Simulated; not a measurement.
# Scatterers in a linear Ag chain, part 4 of 6

Wanted: T(E), conductance and thermopower of the chain with each of a few defects.

DFT LDA, plane waves, PAW; relaxation of a chain's period (the session's first sound run).

So far, transmission at the energy nearest the Fermi level, one spin: step 5 (the open system, 14 atoms, defect SS set into the chain) 0.466. Also conductance of the lead as this run defines it (G₀): step 3 (bands of the perfect wire) 1.000.

### 7. Relaxation of the scattering region, 14 atoms, spin collinear, defect CO placed at the side, bridge site

This step: DFT LDA, plane waves, PAW; relaxation of a junction in a chain, ends held.

System of this step: linear Ag chain, CO placed at the side, bridge site. The cell holds 14 atoms: 12 Ag, 1 C and 1 O. Its edges and angles: a = 7.500 Å, b = 7.500 Å, c = 30.528 Å, α = 90.0°, β = 90.0°, γ = 90.0°. Regions: held atoms, 7 atoms (7 Ag); free atoms, 7 atoms (5 Ag, 1 C and 1 O). Vacuum lies along a and b. The structure's axis is c.

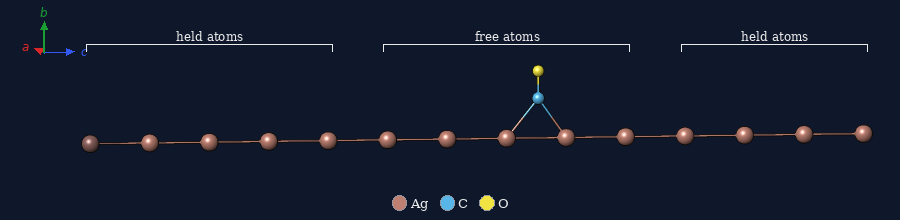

The cell of this step (silver pink, carbon blue, oxygen yellow). Some periodic images of atoms are drawn too.

7 atoms at the defect are free to relax, while 7 stay where the perfect chain has them, so that the ends still repeat as a lead.

The input, input.yaml:

```yaml
crystal:
  lattice:
    - [7.5, 0.0, 0.0]
    - [0.0, 7.5, 0.0]
    - [0.0, 0.0, 30.5284161237]
  atoms:
    - { symbol: Ag, position: [0.5, 0.5, 0.0] }
    - { symbol: Ag, position: [0.5, 0.5, 0.083333333] }
    - { symbol: Ag, position: [0.5, 0.5, 0.166666667] }
    - { symbol: Ag, position: [0.5, 0.5, 0.25] }
    - { symbol: Ag, position: [0.5, 0.5, 0.333333333] }
    - { symbol: Ag, position: [0.5, 0.5, 0.416666667] }
    - { symbol: Ag, position: [0.5, 0.5, 0.5] }
    - { symbol: Ag, position: [0.5, 0.5, 0.583333333] }
    - { symbol: Ag, position: [0.5, 0.5, 0.666666667] }
    - { symbol: Ag, position: [0.5, 0.5, 0.75] }
    - { symbol: Ag, position: [0.5, 0.5, 0.833333333] }
    - { symbol: Ag, position: [0.5, 0.5, 0.916666667] }
    - { symbol: C, position: [0.5, 0.722191007, 0.544171961] }
    - { symbol: O, position: [0.5, 0.87552434, 0.544171961], spin: 0.3 }
magnetization:
  spin_polarized: true
kpoints:
  mp_grid: { grid: [1, 1, 2] }
scf:
  occupations: { method: fermi_dirac, width: 0.05 }
hamiltonian:
  xc: lda
relax:
  constraints: [{ sites: [0, 1, 2, 3, 9, 10, 11] }]
  f_tol: 0.03
  max_steps: 40
```

Started as:

```console
$ dft run input.yaml --threads 4 --pin off --max-ram 8192MiB --backend cpu --events-out ev --progress --plain --runs-dir out
```

Numbers of over 12 decimals in the logs are rounded to 6 here.

What it wrote:

```text
[...]
Crystal: 14 atoms, lattice volume = 1717.223 Å³
Basis set: ecut = 420 eV, 33703 PW (Γ)
Bands: 143, of which v1, the nominal top of the filled ones, is band 119 counted from 1 (118 counted from 0)
Symmetry: 2 space group operations
[...]
k-points: 2
[...]
Starting moments: Σ|m| = 0.3 μB on 1 of 14 sites
[...]
SCF iter   1: F=—  HF=-90272.482083 eV  |F-HF|=—  |Δ(HF+E_count)|=         —  Δρ=1.26e-2 (↑1.08e-2 ↓1.26e-2)  dr2=1.25e1  dr2_m=5.67e-2  M=0.014 μB ∫|m|=0.088 μB  β_m=0.30  ethr=3.10e-3  ⟨swp⟩=7.5  Hψ=2408  notcnv=0  defer=6
[...]
SCF iter  16: F=-90270.082178 eV  HF=-90270.082178 eV  |F-HF|=4.98e-8  |Δ(HF+E_count)|=   3.87e-7  Δρ=2.13e-6 (↑1.23e-6 ↓2.13e-6)  dr2=1.62e-7  dr2_m=2.68e-8  M=-0.000 μB ∫|m|=0.000 μB  ethr=3.93e-10  ⟨swp⟩=2.0  Hψ=953  notcnv=0
[...]
SCF 1 converged in 16 iterations: F = -90270.082178 eV  dr2 = 1.62e-7
[...]
relax step   1: F+E_penalty+E_count = -90270.08217789 eV  Δ(F+E_penalty+E_count) = +0.000e0 eV  max|allowed force component| = 1.036e0 eV/Å  Δτ_max = 0.0000 Å  (16 SCF iters, dr2 threshold 2.25e-5 eV, accepted)
[...]
Starting moments: Σ|m| = 0.3 μB on 1 of 14 sites; this step starts from the density that it was given
[...]
SCF iter   9: F=-90270.215387 eV  HF=-90270.215386 eV  |F-HF|=5.36e-7  |Δ(HF+E_count)|=   2.97e-6  Δρ=5.10e-6 (↑4.80e-6 ↓5.10e-6)  dr2=1.49e-6  dr2_m=4.37e-8  M=-0.000 μB ∫|m|=0.000 μB  ethr=2.96e-9  ⟨swp⟩=1.0  Hψ=1404  notcnv=0
[...]
SCF 2 converged in 9 iterations: F = -90270.215387 eV  dr2 = 1.49e-6
relax step   2: F+E_penalty+E_count = -90270.21538665 eV  Δ(F+E_penalty+E_count) = -1.332e-1 eV  max|allowed force component| = 4.909e-1 eV/Å  Δτ_max = 0.1822 Å  (9 SCF iters, dr2 threshold 6.71e-5 eV, accepted)
SCF iter   1: F=—  HF=-90270.381946 eV  |F-HF|=—  |Δ(HF+E_count)|=         —  Δρ=2.41e-3 (↑2.41e-3 ↓2.35e-3)  dr2=2.44e-1  dr2_m=1.96e-3  M=0.000 μB ∫|m|=0.007 μB  β_m=0.30  ethr=9.54e-4  ⟨swp⟩=6.0  Hψ=1974  notcnv=0  defer=20
[...]
SCF iter  10: F=-90270.310295 eV  HF=-90270.310295 eV  |F-HF|=2.98e-7  |Δ(HF+E_count)|=   3.59e-7  Δρ=3.15e-6 (↑2.37e-6 ↓3.15e-6)  dr2=6.66e-7  dr2_m=8.53e-9  M=-0.000 μB ∫|m|=0.000 μB  ethr=1.29e-9  ⟨swp⟩=2.0  Hψ=1386  notcnv=0
[...]
SCF 3 converged in 10 iterations: F = -90270.310295 eV  dr2 = 6.66e-7
[...]
relax step   3: F+E_penalty+E_count = -90270.31029483 eV  Δ(F+E_penalty+E_count) = -9.491e-2 eV  max|allowed force component| = 3.761e-1 eV/Å  Δτ_max = 0.1933 Å  (10 SCF iters, dr2 threshold 1.51e-5 eV, accepted)
[... from here on, the SCF cycles and remarks between the steps are left out ...]
relax step   4: F+E_penalty+E_count = -90270.38129620 eV  Δ(F+E_penalty+E_count) = -7.100e-2 eV  max|allowed force component| = 1.908e-1 eV/Å  Δτ_max = 0.1951 Å  (9 SCF iters, dr2 threshold 3.17e-5 eV, accepted)
relax step   5: F+E_penalty+E_count = -90270.43667193 eV  Δ(F+E_penalty+E_count) = -5.538e-2 eV  max|allowed force component| = 1.667e-1 eV/Å  Δτ_max = 0.1951 Å  (9 SCF iters, dr2 threshold 9.37e-6 eV, accepted)
relax step   6: F+E_penalty+E_count = -90270.45917363 eV  Δ(F+E_penalty+E_count) = -2.250e-2 eV  max|allowed force component| = 9.676e-2 eV/Å  Δτ_max = 0.2000 Å  (9 SCF iters, dr2 threshold 7.16e-6 eV, accepted)
relax step   7: F+E_penalty+E_count = -90270.47407816 eV  Δ(F+E_penalty+E_count) = -1.490e-2 eV  max|allowed force component| = 3.425e-2 eV/Å  Δτ_max = 0.1933 Å  (9 SCF iters, dr2 threshold 3.15e-6 eV, accepted)
relax step   8: F+E_penalty+E_count = -90270.48439044 eV  Δ(F+E_penalty+E_count) = -1.031e-2 eV  max|allowed force component| = 6.026e-2 eV/Å  Δτ_max = 0.1951 Å  (12 SCF iters, accepted)
relax step   9: F+E_penalty+E_count = -90270.48873155 eV  Δ(F+E_penalty+E_count) = -4.341e-3 eV  max|allowed force component| = 5.820e-2 eV/Å  Δτ_max = 0.1341 Å  (12 SCF iters, accepted)
relax step  10: F+E_penalty+E_count = -90270.48979395 eV  Δ(F+E_penalty+E_count) = -1.062e-3 eV  max|allowed force component| = 4.210e-2 eV/Å  Δτ_max = 0.0609 Å  (9 SCF iters, dr2 threshold 3.16e-6 eV, accepted)
relax step  11: F+E_penalty+E_count = -90270.49052949 eV  Δ(F+E_penalty+E_count) = -7.355e-4 eV  max|allowed force component| = 1.105e-2 eV/Å  Δτ_max = 0.0690 Å  (10 SCF iters, dr2 threshold 9.27e-7 eV, accepted)
relax step  12: F+E_penalty+E_count = -90270.49052949 eV  Δ(F+E_penalty+E_count) = +3.987e-9 eV  max|allowed force component| = 1.100e-2 eV/Å  Δτ_max = 0.0000 Å  (4 SCF iters, accepted)
SCF iter   1: F=—  HF=-90270.495008 eV  |F-HF|=—  |Δ(HF+E_count)|=         —  Δρ=8.91e-4 (↑8.91e-4 ↓8.19e-4)  dr2=1.53e-2  dr2_m=4.32e-4  M=-0.000 μB ∫|m|=0.003 μB  β_m=0.30  ethr=7.38e-5  ⟨swp⟩=4.0  Hψ=1338  notcnv=0  defer=60
[...]
SCF iter  11: F=-90270.490725 eV  HF=-90270.490725 eV  |F-HF|=4.07e-10  |Δ(HF+E_count)|=   1.78e-8  Δρ=2.66e-7 (↑2.66e-7 ↓2.23e-7)  dr2=4.80e-9  dr2_m=9.54e-11  M=-0.000 μB ∫|m|=0.000 μB  ethr=1.06e-11  ⟨swp⟩=1.0  Hψ=1386  notcnv=0
[...]
SCF 13 converged in 11 iterations: F = -90270.490725 eV  dr2 = 4.80e-9
relax step  13: F+E_penalty+E_count = -90270.49072490 eV  Δ(F+E_penalty+E_count) = -1.954e-4 eV  max|allowed force component| = 1.273e-2 eV/Å  Δτ_max = 0.0386 Å  (11 SCF iters, accepted)
SCF converged after 11 iterations
Magnetization: -0.0000 μB (119.0000 up, 119.0000 down)
Absolute magnetization: 0.0000 μB (∫|ρ↑−ρ↓|, with the PAW one-centre terms)
[...]
Per-site moments (μB) at R_I (Å): [(-7.403867522531978e-9, 1.049414), (5.145701524869787e-9, 1.049414), (-1.0633890286208164e-8, 1.049414), (1.342876495389619e-9, 1.049414), (-7.167174026836228e-9, 1.057736), (1.7438352052755346e-8, 1.055935), (1.1768078845987141e-7, 0.845591), (1.0507647540132427e-7, 0.845490), (1.3771751242800354e-8, 1.054635), (6.115773617740212e-9, 1.049414), (-4.070198578632576e-9, 1.049414), (5.57948700864912e-9, 1.049414), (6.762876095917532e-7, 0.474548), (-1.6060301074419238e-6, 0.474548)]
Free energy (F): -90270.490725 eV
[...]
Internal energy: -90270.471461 eV  (E = F + TS)
E sigma→0 (E₀):  -90270.481093 eV
Entropy (-TS):   -0.019264 eV (-1.376 meV/atom)
Fermi energy:    -2.565528 eV
[...]
--- Forces (eV/Å), atoms counted from 1 ---
  atom   1  Ag    -0.00000000    -0.00111307    -0.11493746
  atom   2  Ag     0.00000000    -0.01035204     0.11411343
  atom   3  Ag    -0.00000000     0.06338917    -0.11255329
  atom   4  Ag     0.00000000    -0.06527800     0.33832343
  atom   5  Ag     0.00000000     0.00099746     0.01051995
  atom   6  Ag    -0.00000000    -0.00115236    -0.00436215
  atom   7  Ag     0.00000000    -0.00489134     0.00399394
  atom   8  Ag     0.00000000    -0.00475751     0.00386188
  atom   9  Ag    -0.00000000     0.00036369    -0.00154302
  atom  10  Ag    -0.00000000     0.06619965    -0.18983118
  atom  11  Ag    -0.00000000    -0.05251677    -0.17061129
  atom  12  Ag     0.00000000     0.00124283     0.12617009
  atom  13  C     -0.00000000     0.01272745    -0.00505878
  atom  14  O      0.00000000    -0.00484780     0.00193392
  max |Σ_I F_I| component: 1.95e-5 eV/Å
--- Relaxed structure (13 steps of the walk, 13 accepted, 0 SCFs on fresh bases) ---
  F+E_penalty+E_count = -90270.49072490 eV   max|allowed force component| = 1.273e-2 eV/Å
  atoms:
    - { symbol: Ag, position: [0.5, 0.5, 0.0] }
    - { symbol: Ag, position: [0.5, 0.5, 0.083333] }
    - { symbol: Ag, position: [0.5, 0.5, 0.166667] }
    - { symbol: Ag, position: [0.5, 0.5, 0.250000] }
    - { symbol: Ag, position: [0.5, 0.607295, 0.329751] }
    - { symbol: Ag, position: [0.5, 0.456489, 0.406435] }
    - { symbol: Ag, position: [0.5, 0.516092, 0.488997] }
    - { symbol: Ag, position: [0.5, 0.496322, 0.591434] }
    - { symbol: Ag, position: [0.5, 0.377925, 0.669968] }
    - { symbol: Ag, position: [0.5, 0.5, 0.750000] }
    - { symbol: Ag, position: [0.5, 0.5, 0.833333] }
    - { symbol: Ag, position: [0.5, 0.5, 0.916667] }
    - { symbol: C, position: [0.5, 0.682456, 0.542274] }
    - { symbol: O, position: [0.5, 0.835725, 0.543765] }
```

The job ended after 3.6 min (4 threads of Arm Neoverse V2, shared host; peak memory 3.5 GiB).

The steps of the relaxation:

| step | energy less that of the first step (eV) | largest force component (eV/Å) |
| --- | --- | --- |
| 1 | 0.0000 | 1.0364 |
| 2 | -0.1332 | 0.4909 |
| 3 | -0.2281 | 0.3761 |
| 4 | -0.2991 | 0.1908 |
| 5 | -0.3545 | 0.1667 |
| 6 | -0.3770 | 0.0968 |
| 7 | -0.3919 | 0.0342 |
| 8 | -0.4022 | 0.0603 |
| 9 | -0.4066 | 0.0582 |
| 10 | -0.4076 | 0.0421 |
| 11 | -0.4084 | 0.0110 |
| 12 | -0.4084 | 0.0110 |
| 13 | -0.4085 | 0.0127 |

The run keeps the 2 symmetry operations that it works with, so distortions that break them were not tested.

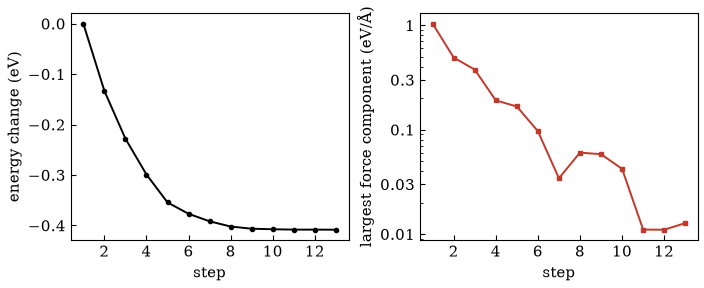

Energy and largest force along the relaxation.

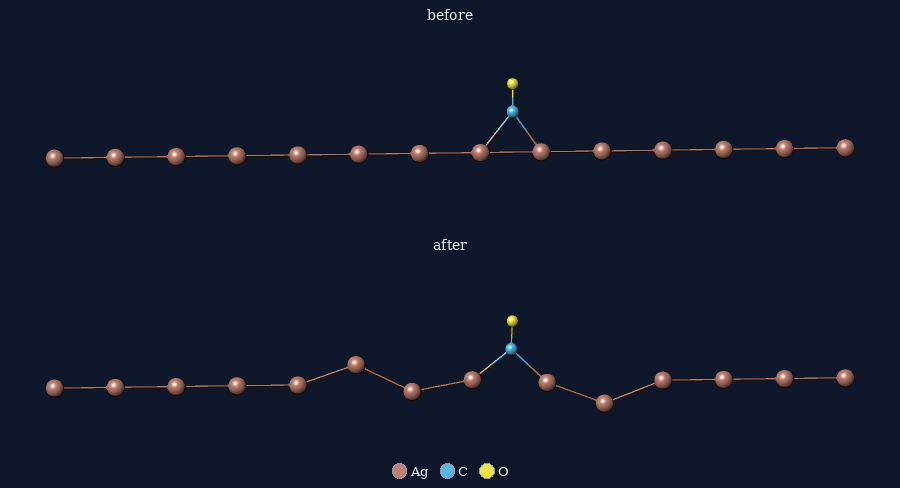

The structure before and after the relaxation, drawn at the same scale.

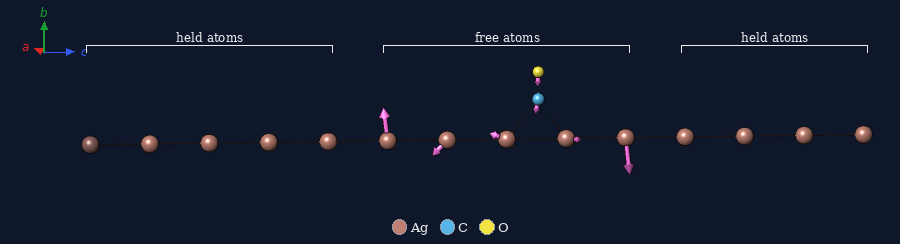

Displacements in the relaxation, exaggerated; the longest in the cell stands for 0.92 Å. Some periodic images of atoms are drawn too.

The atoms that moved most (Å):

| atom | dx | dy | dz | length |
| --- | --- | --- | --- | --- |
| Ag9 | 0.000 | -0.916 | 0.101 | 0.921 |
| Ag5 | 0.000 | 0.805 | -0.109 | 0.812 |
| Ag6 | 0.000 | -0.326 | -0.312 | 0.452 |
| Ag7 | 0.000 | 0.121 | -0.336 | 0.357 |
| C13 | 0.000 | -0.298 | -0.058 | 0.304 |
| O14 | 0.000 | -0.298 | -0.012 | 0.299 |
| Ag8 | 0.000 | -0.028 | 0.247 | 0.249 |

Numbers from this step:

| Property | Result |
| --- | --- |
| energy at zero smearing | -90270.4811 eV |

The largest force component on a free atom ends at 0.013 eV/Å, under the limit of 0.03. C ends nearest to O at 1.15 Å, Ag at 2.05 Å and Ag at 2.05 Å. 3 atoms of the wire itself, hydrogen apart, moved by over 0.45 Å, up to 0.92 Å.

### 8. The open system, 14 atoms, defect CO placed at the side, bridge site

This step: DFT LDA, plane waves, PAW; transmission of a junction in a chain.

The transmission is computed for this geometry in the same way.

The input, input.yaml:

```yaml
crystal:
  lattice:
    - [7.5, 0.0, 0.0]
    - [0.0, 7.5, 0.0]
    - [0.0, 0.0, 30.5284161237]
  atoms:
    - { symbol: Ag, position: [0.5, 0.5, 0.0] }
    - { symbol: Ag, position: [0.5, 0.5, 0.083333333] }
    - { symbol: Ag, position: [0.5, 0.5, 0.166666667] }
    - { symbol: Ag, position: [0.5, 0.5, 0.25] }
    - { symbol: Ag, position: [0.5, 0.6072947444, 0.3297508379] }
    - { symbol: Ag, position: [0.5, 0.4564893364, 0.4064346643] }
    - { symbol: Ag, position: [0.5, 0.5160916026, 0.4889974081] }
    - { symbol: Ag, position: [0.5, 0.4963218922, 0.5914336796] }
    - { symbol: Ag, position: [0.5, 0.3779252449, 0.6699681782] }
    - { symbol: Ag, position: [0.5, 0.5, 0.75] }
    - { symbol: Ag, position: [0.5, 0.5, 0.833333333] }
    - { symbol: Ag, position: [0.5, 0.5, 0.916666667] }
    - { symbol: C, position: [0.5, 0.6824562579, 0.5422738205] }
    - { symbol: O, position: [0.5, 0.8357252326, 0.543764938] }
kpoints:
  mp_grid: { grid: [1, 1, 4] }
scf:
  occupations: { method: fermi_dirac, width: 0.05 }
hamiltonian:
  xc: lda
output:
  transmission:
    e_range: [-2, 2]
    de: 0.035
    kmesh: [1, 1]
    reduced_basis: true
    leads: [[11, 0]]
  dos: { projected: true, e_range: [-4, 3] }
  write_potential: true
  write_density: true
  volumetric_format: npy
```

What it wrote:

```text
[...]
Crystal: 14 atoms, lattice volume = 1717.223 Å³
Basis set: ecut = 420 eV, 33703 PW (Γ)
Bands: 143, of which v1, the nominal top of the filled ones, is band 119 counted from 1 (118 counted from 0)
Symmetry: 2 space group operations
[...]
k-points: 3 of 4 (time reversal used)
[...]
SCF iter   1: F=—  HF=-90270.768032 eV  |F-HF|=—  |Δ(HF+E_count)|=         —  Δρ=5.50e-3  dr2=1.40e0  ethr=1.77e-3  ⟨swp⟩=8.0  Hψ=1910  notcnv=0  defer=19
[...]
SCF iter  10: F=-90270.494699 eV  HF=-90270.494699 eV  |F-HF|=1.56e-9  |Δ(HF+E_count)|=   1.52e-8  Δρ=6.25e-7  dr2=5.62e-9  ethr=4.20e-11  ⟨swp⟩=12.3  Hψ=1684  notcnv=0
SCF 1 converged in 10 iterations: F = -90270.494699 eV  dr2 = 5.62e-9
[...]
transmission: 39 of 234 steps passed
transmission: 78 of 234 steps passed
[...]
transmission: 234 of 234 steps passed
[...]
SCF converged after 10 iterations
Free energy (F): -90270.494699 eV
[...]
Internal energy: -90270.479476 eV  (E = F + TS)
E sigma→0 (E₀):  -90270.487087 eV
Entropy (-TS):   -0.015223 eV (-1.087 meV/atom)
Fermi energy:    -2.562936 eV
[...]
--- Band table (eV) ---
  k-point 0: bands = [... 115 lower, -3.6271, -3.4765, -3.1155, -2.8455, -2.2446, -1.8853, -1.2499, -1.0773, ... 20 higher]
  k-point 1: bands = [... 115 lower, -3.6480, -3.4443, -3.1617, -2.7866, -2.3297, -1.7673, -1.2696, -1.2498, ... 20 higher]
  k-point 2: bands = [... 115 lower, -3.6664, -3.4102, -3.2062, -2.7241, -2.4090, -1.5856, -1.4802, -1.2498, ... 20 higher]
--- Transmission ---
  basis      : 497 plane waves across, 39 finite elements along
  points     : 1, standing for a mesh of 1 x 1
  unconverged: the k-mesh may be too coarse, since an axis without vacuum has one point: set a kmesh with more there, and mesh_tolerance
[...]
filled         : 11.6 meV under the level at which it is neutral
    channels       : 1.000000e0 a spin
[...]
junction   : crystal 0 to crystal 0, 0.57 to 28.56 Å
    transmission   : 2.179951e-1 a spin
[...]
conductance    : 2.9992e13 S/m² at 300 K (2.9990e13 on every other energy)
[...]
resistance     : 2.6082e-2 Ω µm² beyond half of each lead's own
```

Run time: 60 s. Hardware: 4 threads; peak memory 2.8 GiB.

Numbers from this step:

```yaml
energy_at_zero_smearing: -90270.4871 eV
transmission_at_the_energy_nearest_the_fermi_level_one_spin: 0.2180
step_of_the_lead_s_hamiltonian: 27.4 meV
conductance_of_the_junction: 0.2177 G₀
```

Transmission, one spin against energy, zero at the Fermi level:

| energy (eV) | transmission, one spin |
| --- | --- |
| -2.0000 | 0.00206 |
| -1.7550 | 6.4e-4 |
| -1.5100 | 4.0e-5 |
| -1.2650 | 0 |
| -0.9850 | 0.161 |
| -0.7400 | 0.179 |
| -0.4950 | 0.174 |
| -0.2500 | 0.199 |
| -0.0050 | 0.218 |
| 0.2400 | 0.222 |
| 0.4850 | 0.269 |
| 0.7650 | 0.476 |
| 1.0100 | 0.859 |
| 1.1850 | 0.985 |
| 1.2550 | 0.956 |
| 1.5000 | 0.753 |
| 1.7450 | 0.641 |

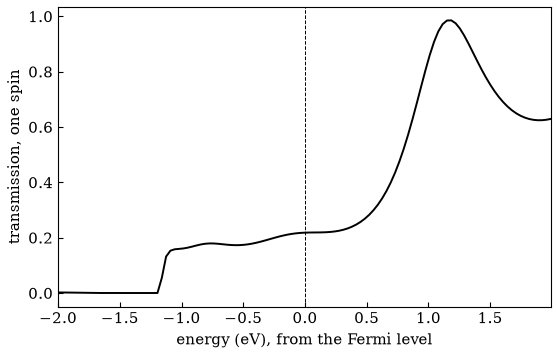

Transmission, one spin, plotted against energy.

The open channels of the lead, one spin by energy, zero at the Fermi level:

| energy (eV) | open channels of the lead, one spin |
| --- | --- |
| -2.0000 | 3 |
| -1.7550 | 3 |
| -1.5100 | 1 |
| -1.2650 | 0 |
| -0.9850 | 1 |
| -0.7400 | 1 |
| -0.4950 | 1 |
| -0.2500 | 1 |
| -0.0050 | 1 |
| 0.2400 | 1 |
| 0.4850 | 1 |
| 0.7650 | 1 |
| 1.0100 | 1 |
| 1.2550 | 1 |
| 1.5000 | 1 |
| 1.7450 | 1 |

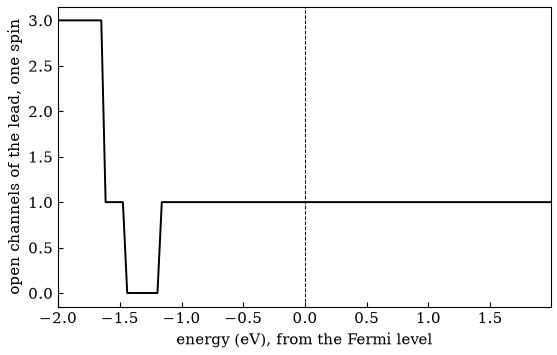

Open channels of the lead, one spin, plotted against energy.

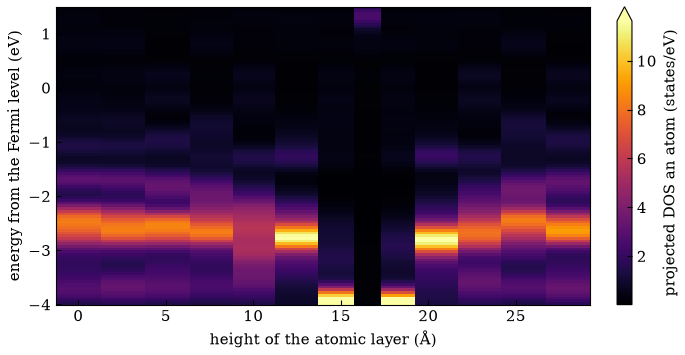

Projected DOS an atom over height of the atomic layer and energy from the Fermi level. Layers: Ag Ag Ag Ag Ag Ag Ag CO Ag Ag Ag Ag Ag (hydrogen named only where alone); broadened by a Gaussian of 0.15 eV, since few k-points sample the long cell.

The conductance is 0.218 G₀, with 1 channel a spin open in the lead. The lead's Hamiltonian steps by 27.4 meV, which the program calls too much for a lead.

(Part 4 of 6 ends here.)

[Logs are printed without paths, hosts, clocks, repeated set-up lines and the standing remarks that a program may print on its own settings, such as how far it seeks lower states.]

[Hosts, paths, dates, database ids (printed as entryN), source tags and the programs' standing remarks are cut or masked in the printed files.]
